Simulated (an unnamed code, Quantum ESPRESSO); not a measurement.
# Work function of Ir(100), 5 layers, one monolayer of Au on hollow sites, part 2 of 9

Aim: the work function of each face of Ir(100), 5 layers, one monolayer of Au on hollow sites, and how it moves with functional, pseudopotentials and boundary condition.

Quantum ESPRESSO 7.5; plane-wave DFT, PBE, GBRV ultrasoft pseudopotentials; geometry and cross-check by the unnamed code with PAW datasets.

So far. Step 2 (Relaxation with the unnamed code): The relaxation lowers the energy by 22 meV an atom. Held were the atoms numbered 1, 2 and 3; the forces quoted are those on the free ones.

### 3. Self-consistent run

A dipole correction (tefield, dipfield, eamp = 0) lets each face keep its own vacuum level; its ramp sits in the vacuum at emaxpos, and symmetry is switched off.

Level of this step: plane-wave DFT, PBE, GBRV ultrasoft pseudopotentials (Quantum ESPRESSO 7.5).

The input, scf.in:

```
&control
  prefix = 'scf'
  outdir = './out'
  pseudo_dir = './pseudo'
  calculation = 'scf'
  tprnfor = .true.
  tefield = .true.
  dipfield = .true.
/
&system
  ibrav = 0
  nat = 6
  ntyp = 2
  ecutwfc = 40
  ecutrho = 200
  occupations = 'smearing'
  smearing = 'mv'
  degauss = 0.02
  edir = 3
  emaxpos = 0.97
  eopreg = 0.04
  eamp = 0.0
/
&electrons
  conv_thr = 1e-07
  mixing_beta = 0.4
  electron_maxstep = 120
  mixing_mode = 'local-TF'
/
ATOMIC_SPECIES
  Ir  192.2170  ir_pbe_v1.2.uspp.F.UPF
  Au  196.9666  au_pbe_v1.uspp.F.UPF
CELL_PARAMETERS angstrom
  2.71529003980000 0.00000000000000 0.00000000000000
  0.00000000000000 2.71529003980000 0.00000000000000
  0.00000000000000 0.00000000000000 26.68000000000000
ATOMIC_POSITIONS crystal
  Ir  0.000000000000 0.000000000000 0.311094452800
  Ir  0.500000000000 0.500000000000 0.383058470800
  Ir  0.000000000000 0.000000000000 0.455022488800
  Ir  0.500000000000 0.500000000000 0.529330045067
  Ir  0.000000000000 -0.000000000000 0.599251044174
  Au  0.500000000000 0.500000000000 0.681343237811
K_POINTS automatic
  10 10 1 0 0 0
```

Run with:

```sh
$ OMP_NUM_THREADS=1 mpirun -n 4 pw.x -nk 4 -in scf.in > scf.out
```

The program printed:

```text
Program PWSCF v.7.5 starts
[citation notice left out]

     Parallel version (MPI & OpenMP), running on       4 processor cores
     Number of MPI processes:                 4
     Threads/MPI process:                     1

     MPI processes distributed on     1 nodes
[...]
Current dimensions of program PWSCF are:
     Max number of different atomic species (ntypx) = 10
     Max number of k-points (npk) =  40000
     Max angular momentum in pseudopotentials (lmaxx) =  4
     Presently no symmetry can be used with electric field

     K-points division:     npool     =       4
     Subspace diagonalization in iterative solution of the eigenvalue problem:
     a serial algorithm will be used

     G-vector sticks info
     --------------------
     sticks:   dense  smooth     PW     G-vecs:    dense   smooth      PW
     Sum         421     341    109                63583    45511    8319

     Using Slab Decomposition

     bravais-lattice index     =            0
     lattice parameter (alat)  =       5.1312  a.u.
     unit-cell volume          =    1327.4399 (a.u.)^3
     number of atoms/cell      =            6
     number of atomic types    =            2
     number of electrons       =        86.00
     number of Kohn-Sham states=           52
     kinetic-energy cutoff     =      40.0000  Ry
     charge density cutoff     =     200.0000  Ry
     scf convergence threshold =      1.0E-07
     mixing beta               =       0.4000
     number of iterations used =            8  local-TF  mixing
     Exchange-correlation= SLA  PW   PBE  PBE
                           (   1   4   3   4   0   0   0)

     celldm(1)=   5.131155  celldm(2)=   0.000000  celldm(3)=   0.000000
     celldm(4)=   0.000000  celldm(5)=   0.000000  celldm(6)=   0.000000

     crystal axes: (cart. coord. in units of alat)
               a(1) = (   1.000000   0.000000   0.000000 )
               a(2) = (   0.000000   1.000000   0.000000 )
               a(3) = (   0.000000   0.000000   9.825838 )

     reciprocal axes: (cart. coord. in units 2 pi/alat)
               b(1) = (  1.000000  0.000000  0.000000 )
               b(2) = (  0.000000  1.000000  0.000000 )
               b(3) = (  0.000000  0.000000  0.101772 )

     PseudoPot. # 1 for Ir read from file:
     ./pseudo/ir_pbe_v1.2.uspp.F.UPF
     Pseudo is Ultrasoft + core correction, Zval = 15.0
     Generated by new atomic code, or converted to UPF format
     Using radial grid of  983 points,  7 beta functions with:
                l(1) =   0
                l(2) =   0
                l(3) =   1
                l(4) =   1
                l(5) =   1
                l(6) =   2
                l(7) =   2
     Q(r) pseudized with  8 coefficients,  rinner =    1.400   1.400   1.400
                                                       1.400   1.400

     PseudoPot. # 2 for Au read from file:
     ./pseudo/au_pbe_v1.uspp.F.UPF
     Pseudo is Ultrasoft + core correction, Zval = 11.0
     Generated by new atomic code, or converted to UPF format
     Using radial grid of  985 points,  7 beta functions with:
                l(1) =   0
                l(2) =   0
                l(3) =   1
                l(4) =   1
                l(5) =   2
                l(6) =   2
                l(7) =   3
     Q(r) pseudized with  6 coefficients,  rinner =    1.900   1.900   1.900
                                                       1.900   1.900   1.900
                                                       1.900

     atomic species   valence    mass     pseudopotential
     Ir               15.00   192.21700     Ir( 1.00)
     Au               11.00   196.96660     Au( 1.00)

     No symmetry found

   Cartesian axes

     site n.     atom                  positions (alat units)
         1        Ir     tau(   1) = (   0.0000000   0.0000000   3.0567637  )
         2        Ir     tau(   2) = (   0.5000000   0.5000000   3.7638705  )
         3        Ir     tau(   3) = (   0.0000000   0.0000000   4.4709773  )
         4        Ir     tau(   4) = (   0.5000000   0.5000000   5.2011113  )
         5        Ir     tau(   5) = (   0.0000000   0.0000000   5.8881437  )
         6        Au     tau(   6) = (   0.5000000   0.5000000   6.6947683  )

     number of k points=    52  Marzari-Vanderbilt smearing, width (Ry)=  0.0200
                       cart. coord. in units 2pi/alat
        k(    1) = (   0.0000000   0.0000000   0.0000000), wk =   0.0200000
        k(    2) = (   0.0000000   0.1000000   0.0000000), wk =   0.0400000
        k(    3) = (   0.0000000   0.2000000   0.0000000), wk =   0.0400000
        k(    4) = (   0.0000000   0.3000000   0.0000000), wk =   0.0400000
        k(    5) = (   0.0000000   0.4000000   0.0000000), wk =   0.0400000
        k(    6) = (   0.0000000  -0.5000000   0.0000000), wk =   0.0200000
        k(    7) = (   0.1000000   0.0000000   0.0000000), wk =   0.0400000
        k(    8) = (   0.1000000   0.1000000   0.0000000), wk =   0.0400000
        k(    9) = (   0.1000000   0.2000000   0.0000000), wk =   0.0400000
        k(   10) = (   0.1000000   0.3000000   0.0000000), wk =   0.0400000
[...]
k(   52) = (  -0.5000000  -0.5000000   0.0000000), wk =   0.0200000

     Dense  grid:    63583 G-vectors     FFT dimensions: (  24,  24, 240)

     Smooth grid:    45511 G-vectors     FFT dimensions: (  24,  24, 216)

     Check: negative core charge=   -0.000003

     Initial potential from superposition of free atoms

     starting charge      83.4997, renormalised to      86.0000

     negative rho (up, down):  1.810E+00 0.000E+00

     Adding external electric field

     Computed dipole along edir(3) :
        Dipole               -3.7482 Ry au,         -9.5270 Debye
        Dipole field         -0.0355 Ry au,

        Potential amp.        3.4348 Ry
        Total length         48.4012 bohr

     Starting wfcs are   69 randomized atomic wfcs

     Self-consistent Calculation

     iteration #  1     ecut=    40.00 Ry     beta= 0.40
     Davidson diagonalization with overlap
     ethr =  1.00E-02,  avg # of iterations = 10.8

     negative rho (up, down):  2.355E+00 0.000E+00

     Adding external electric field

     Computed dipole along edir(3) :
        Dipole               24.8193 Ry au,         63.0844 Debye
[...]
negative rho (up, down):  1.554E+00 0.000E+00

[...]
Dipole                0.0135 Ry au,          0.0342 Debye
[...]
total energy              =   -1023.72387977 Ry
     estimated scf accuracy    <       0.00404105 Ry

     iteration # 57     ecut=    40.00 Ry     beta= 0.40
[...]
negative rho (up, down):  1.553E+00 0.000E+00

[...]
Dipole                0.0190 Ry au,          0.0484 Debye
[...]
total energy              =   -1023.72388476 Ry
     estimated scf accuracy    <       0.00023131 Ry

     iteration # 58     ecut=    40.00 Ry     beta= 0.40
[...]
negative rho (up, down):  1.553E+00 0.000E+00

[...]
Dipole                0.0248 Ry au,          0.0631 Debye
[...]
total energy              =   -1023.72387896 Ry
     estimated scf accuracy    <       0.00012625 Ry

     iteration # 59     ecut=    40.00 Ry     beta= 0.40
[...]
negative rho (up, down):  1.552E+00 0.000E+00

[...]
Dipole                0.0244 Ry au,          0.0621 Debye
[...]
total energy              =   -1023.72388062 Ry
     estimated scf accuracy    <       0.00028445 Ry

     iteration # 60     ecut=    40.00 Ry     beta= 0.40
[...]
negative rho (up, down):  1.552E+00 0.000E+00

[...]
Dipole                0.0246 Ry au,          0.0626 Debye
[...]
total energy              =   -1023.72388245 Ry
     estimated scf accuracy    <       0.00000019 Ry

     iteration # 61     ecut=    40.00 Ry     beta= 0.40
[...]
negative rho (up, down):  1.552E+00 0.000E+00

[...]
Dipole                0.0247 Ry au,          0.0627 Debye
[...]
total energy              =   -1023.72388253 Ry
     estimated scf accuracy    <       0.00000217 Ry

     iteration # 62     ecut=    40.00 Ry     beta= 0.40
[...]
negative rho (up, down):  1.552E+00 0.000E+00

[...]
Dipole                0.0254 Ry au,          0.0646 Debye
[...]
End of self-consistent calculation

          k = 0.0000 0.0000 0.0000 (  5709 PWs)   bands (ev):

   -42.7107 -42.5408 -42.3460 -42.3460 -42.2443 -42.2443 -42.2061 -42.0795
   -42.0795 -41.8981 -41.7575 -41.7575 -41.5026 -41.4464 -41.4464  -3.2196
    -2.0999  -0.7584  -0.3435   0.2548   0.2675   0.3753   0.7847   1.2711
     1.9573   2.8582   3.3139   3.5414   3.7427   3.7427   4.3075   4.3075
     4.7554   4.8765   4.8765   5.2070   5.5684   5.8052   6.0722   6.0936
     6.0936   6.3097   6.6954   7.4410   7.4882   7.4882   7.7149   7.9846
     8.2437   8.4277   8.4277   8.7757

          k = 0.0000 0.1000 0.0000 (  5669 PWs)   bands (ev):

   -42.6980 -42.5486 -42.3878 -42.3396 -42.3088 -42.2384 -42.1783 -42.1209
   -42.0797 -41.8951 -41.7940 -41.7555 -41.5000 -41.4838 -41.4438  -2.9367
    -1.8505  -0.5451  -0.1291   0.4620   0.4817   0.5852   0.9826   1.4394
     2.0829   2.9148   3.3745   3.4870   3.6840   3.8221   4.0965   4.1831
     4.3096   4.8007   4.8065   5.2770   5.3978   5.6968   5.7476   5.9179
     6.1541   6.5497   6.7647   6.7932   6.9158   7.5287   7.7115   7.8354
     8.0819   8.5009   9.0140  10.4368

          k = 0.0000 0.2000 0.0000 (  5636 PWs)   bands (ev):

   -42.6691 -42.5874 -42.4853 -42.4118 -42.3226 -42.2223 -42.2106 -42.1738
   -42.0812 -41.9057 -41.8724 -41.7502 -41.5834 -41.4909 -41.4369  -2.1621
    -1.2341  -0.1644   0.2698   0.8124   0.9039   1.1679   1.7303   2.1536
     2.5929   2.9733   3.1061   3.4427   3.6769   3.8301   3.8662   4.0154
     4.2153   4.2503   4.5927   4.9717   5.1378   5.2075   5.4334   5.6772
     6.1369   6.2063   6.3724   6.6778   7.0983   7.3688   7.6626   8.2104
     8.3912   8.5178  10.4798  12.1606

          k = 0.0000 0.3000 0.0000 (  5640 PWs)   bands (ev):

   -42.6911 -42.6560 -42.5581 -42.5185 -42.3014 -42.2842 -42.1998 -42.1973
   -42.0857 -41.9944 -41.8864 -41.7438 -41.6994 -41.4837 -41.4284  -1.1335
    -0.6379  -0.0279   0.5030   1.0800   1.1457   2.0400   2.4951   2.7760
     2.8925   3.1617   3.4302   3.5458   3.7614   3.7935   4.0117   4.0427
     4.0743   4.1961   4.3670   4.6386   4.7794   4.8892   5.1187   5.7478
     5.9630   6.3313   6.7502   6.9721   7.1645   7.7599   7.8211   8.0343
     8.2380   9.6284  11.7853  13.2363

          k = 0.0000 0.4000 0.0000 (  5654 PWs)   bands (ev):

   -42.7820 -42.7085 -42.6426 -42.5304 -42.3179 -42.2842 -42.2270 -42.1775
   -42.0935 -42.0643 -41.8899 -41.7881 -41.7386 -41.4789 -41.4216  -0.4331
    -0.4016   0.1342   0.4915   1.2140   1.4630   2.3014   2.5889   2.8521
     2.9394   3.2192   3.3988   3.6957   3.7251   3.7958   3.8935   4.1100
     4.3337   4.3923   4.5599   4.5624   4.9844   5.5153   5.6352   6.1716
     6.2851   6.6500   7.2979   7.4393   7.7158   7.9799   8.0752   8.3783
     8.5124  10.4005  11.6088  11.7295

          k = 0.0000-0.5000 0.0000 (  5662 PWs)   bands (ev):

   -42.8191 -42.7302 -42.6871 -42.5252 -42.3243 -42.2776 -42.2400 -42.1670
   -42.0986 -42.0891 -41.8913 -41.8207 -41.7366 -41.4773 -41.4190  -0.3974
    -0.3546   0.3509   0.4840   1.3321   1.5041   2.4455   2.5636   2.9215
     3.0882   3.1346   3.3779   3.4807   3.6008   3.6932   3.8344   3.9839
     4.3360   4.3709   4.7196   4.8022   5.0340   5.5324   6.4281   6.5550
     6.8206   7.1233   7.4596   7.4870   7.8836   8.0523   8.2768   9.3396
     9.6574   9.9953  10.2303  10.8164

[...]
the Fermi energy is     7.2624 ev

!    total energy              =   -1023.72388253 Ry
     estimated scf accuracy    <       0.00000002 Ry
     smearing contrib. (-TS)   =       0.00107124 Ry
     internal energy E=F+TS    =   -1023.72495377 Ry

     The total energy is F=E-TS. E is the sum of the following terms:
     one-electron contribution =   -9874.84709434 Ry
     hartree contribution      =    4971.13053651 Ry
     xc contribution           =    -314.11898075 Ry
     ewald contribution        =    4194.11057870 Ry
     electric field correction =       0.00000612 Ry

     convergence has been achieved in  62 iterations

     negative rho (up, down):  1.552E+00 0.000E+00

     Forces acting on atoms (cartesian axes, Ry/au):

     atom    1 type  1   force =    -0.00000008    0.00000023    0.02602342
     atom    2 type  1   force =    -0.00000005    0.00000026   -0.03994435
     atom    3 type  1   force =    -0.00000001    0.00000034    0.01401966
     atom    4 type  1   force =    -0.00000004    0.00000037    0.00102169
     atom    5 type  1   force =     0.00000016    0.00000035   -0.00105422
     atom    6 type  2   force =     0.00000002   -0.00000155   -0.00006621

     Total force =     0.049714     Total SCF correction =     0.001180

[...]
=------------------------------------------------------------------------------=
   JOB DONE.
=------------------------------------------------------------------------------=
[key lines of the parts left out:]
Dipole field          0.0002 Ry au,
```

This step gave:

```
free energy             : -13928.4730 eV
Fermi energy            : 7.262 eV
dipole along the normal : 0.01345 e·Å
```

The run needed 62 iterations to bring the estimated error under 1e-07 Ry; the largest force on any atom, held or free, is 1.03 eV/Å.

### 4. Potential by pp.x

The vacuum level is read from the electrostatic potential (plot_num = 11), averaged over planes.

The input, pot.in:

```
&inputpp
  prefix = 'scf'
  outdir = './out'
  filplot = 'pot.dat'
  plot_num = 11
/
```

Run with:

```sh
$ OMP_NUM_THREADS=1 mpirun -n 4 pp.x -in pot.in > pot.out
```

The program printed:

```text
[banner, memory and clock lines left out]
Program POST-PROC v.7.5 starts

          URL

     ./out/scf.save/

     IMPORTANT: XC functional enforced from input :
     Exchange-correlation= PBE
                           (   1   4   3   4   0   0   0)
     Any further DFT definition will be discarded
     Please, verify this is what you really want

     Check: negative core charge=   -0.000003

     negative rho (up, down):  1.552E+00 0.000E+00

     Adding external electric field

     Computed dipole along edir(3) :
        Dipole                0.0254 Ry au,          0.0646 Debye
        Dipole field          0.0002 Ry au,

        Potential amp.       -0.0233 Ry
        Total length         48.4012 bohr

     Calling punch_plot, plot_num =  11

     Adding external electric field

     Computed dipole along edir(3) :
        Dipole                0.0254 Ry au,          0.0646 Debye
        Dipole field          0.0002 Ry au,

        Potential amp.       -0.0233 Ry
        Total length         48.4012 bohr

     Writing data to file  pot.dat
     Message from routine chdens:
     namelist plot not found or invalid, exiting
```

Read from the output:

- work function of the upper face: 5.226 eV
- slope of the potential above: 1.29e-4 eV/Å
- upper vacuum line continued to the top atoms, over the Fermi level: 5.225 eV
- work function of the lower face: 5.556 eV
- slope of the potential below: -1.38e-4 eV/Å
- lower vacuum line continued to the bottom atoms, over the Fermi level: 5.555 eV

The potential energy, planar mean oscillates, so the rows of the table below give means over windows of 1.89 Å about each position, cut where the curve ends. Its maxima inside the range that stand out by 2 % of the span (Å: eV): 9.2: -3.91, 11.2: -4.39, 13.1: -3.51, 15.0: -5.03, 17.1: -0.884, 18.2: -1.55. Its minima: 8.3: -22.4, 10.2: -23.0, 12.1: -23.0, 14.1: -23.1, 16.0: -22.7, 17.7: -2.50, 18.6: -2.26.

Electrostatic potential energy of an electron, with the sawtooth; zero at the Fermi level. Table of potential energy, planar mean by z; means over each step:

```csv
z (Å),"potential energy, planar mean (eV)"
0.94,5.55
2.83,5.56
4.73,5.54
6.62,3.69
8.51,-13.5
10.40,-14.3
12.29,-14.1
14.18,-14.4
16.07,-13.7
17.96,-1.81
19.85,3.74
21.74,5.22
23.62,5.23
25.52,5.25
```

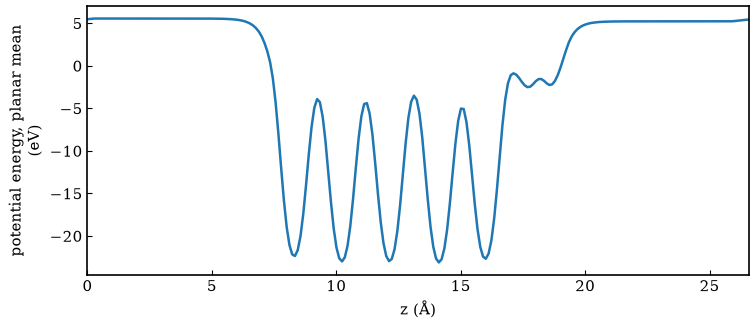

Potential energy, planar mean, plotted against z.

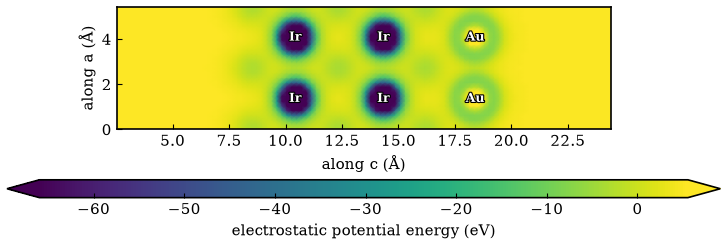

Electrostatic potential energy in the ca plane at fractional y = 0.500, with atoms of Ir and Au within 0.2 Å of it. With pseudopotentials it is smooth inside the atoms' cores, unlike the true potential. The far vacuum is left out of the map.

The vacuum is flat to 0.1 meV/Å, so its level is well defined. Inside the slab the curve depends on the local part of the pseudopotentials; only the vacuum level has a meaning of its own.

### 5. Planar and running averages

average.x takes the planar mean and smooths it over a window of one repeat.

The input, avg.in:

```
1
pot.dat
1.0
556
3
3.6282741593
```

Run with:

```sh
$ OMP_NUM_THREADS=1 average.x < avg.in > avg.out
```

The program printed:

```text
[banner, memory and clock lines left out]
Program AVERAGE v.7.5 starts

          URL

     Reading header from file  pot.dat
     Reading data from file  pot.dat
     Output written to file avg.dat

[...]
```

Read from the output:

| Property | Result |
| --- | --- |
| average.x's running mean inside the slab, on the run's own zero | -6.874 eV |
| mean potential by an exact Fourier window inside the slab, on the run's own zero | -6.871 eV |

The potential energy (planar mean) oscillates, so the rows of the table below give means over windows of 1.92 Å about each position, cut where the curve ends. Its maxima inside the range that stand out by 2 % of the span (Å: eV): 9.3: -3.87, 11.2: -4.39, 13.1: -3.52, 15.1: -4.86, 17.1: -0.887, 18.1: -1.55. Its minima: 8.3: -22.3, 10.2: -23.0, 12.1: -23.0, 14.2: -23.1, 16.0: -22.6, 17.7: -2.52, 18.6: -2.26.

Electrostatic potential energy of an electron, with the sawtooth; zero at the Fermi level; window 1.9200 Å. The potential energy by z; means over each step:

```csv
z (Å),planar mean (eV),running mean (eV)
0.96,5.55,5.53
2.88,5.56,5.56
4.80,5.54,5.52
6.72,2.99,1.04
8.64,-13.5,-12.9
10.56,-14.2,-14.1
12.48,-13.8,-13.8
14.40,-14.4,-14.3
16.32,-12.7,-11.3
18.24,-1.61,-1.23
20.16,4.54,4.03
22.08,5.22,5.22
24.00,5.23,5.23
25.92,5.28,5.30
```

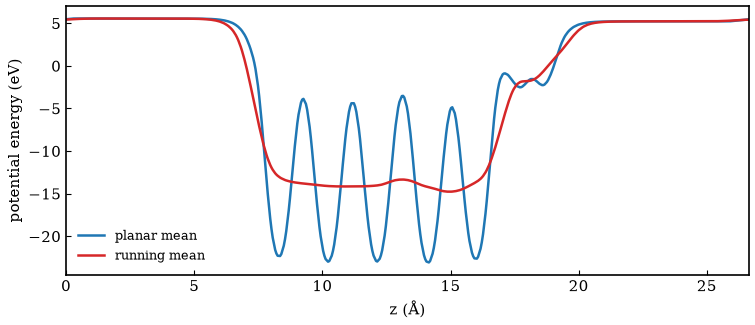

Potential energy against z.

Where the running mean is not flat inside, average.x's window, rounded to the grid, doesn't match the spacings there.

(Continued in part 3 of 9.)

[Logs are printed without paths, hosts, clocks, repeated set-up lines and the standing remarks that a program may print on its own settings, such as how far it seeks lower states.]

[Hosts, paths, dates, database ids (printed as entryN), source tags and the programs' standing remarks are cut or masked in the printed files.]

[Maps of the electrostatic potential energy from the unnamed code leave out the sawtooth potential of an applied field or a dipole correction, so their vacuum need not be flat; planar profiles and work functions include it.]
